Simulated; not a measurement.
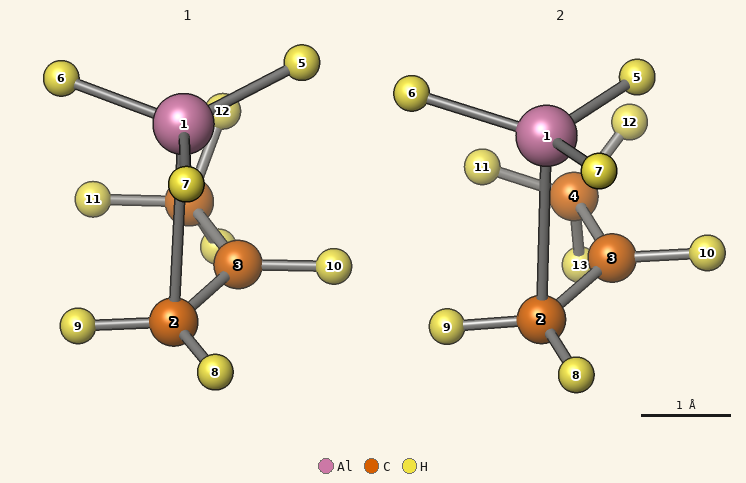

Two geometries of C3H9Al (started from a transition state, displaced along its imaginary mode), drawn at one scale. One is the start of a relaxation, the other its converged end. A ball-and-stick model, seen from a free direction.

Theory: RKS PBE0-D4/def2-TZVP. Set-up: force threshold 0.005 eV/Å; at most 200 steps.

Which of the two is the end point?

Answer. Structure 1 is the relaxed one. The largest move after the best rigid fit is that of H5, 0.62 Å. Largest moves by element: H 0.62 Å, Al 0.18 Å, C 0.14 Å. Among the contacts that change: Al1–C2 2.339 → 2.454 Å, Al1–H5 1.556 → 1.598 Å, C2–C3 1.321 → 1.343 Å, Al1–H6 1.616 → 1.594 Å. Among the angles between lasting bonds that change: C2–Al1–H7 101.6° → 88.8°, C2–Al1–H5 96.4° → 107.5°, C3–C4–H13 104.2° → 109.2°. Among other motions, groups turn about C3–C4 by about 25°, Al1–C2 by about 25°. The energy falls by 5.28 kcal/mol in 14 accepted moves (19 points after the start). Largest force component: 1.8 eV/Å at the start, 0.0048 eV/Å at the end. The line search rejected the trial steps at points 3, 6, 11, 15, 17 of the run, counted from 0.

Time and hardware: the PBE0-D4/def2-TZVP run behind this (13 atoms in its input) needed 47 s of wall time on 4 threads (processor not recorded). The program was a development build.
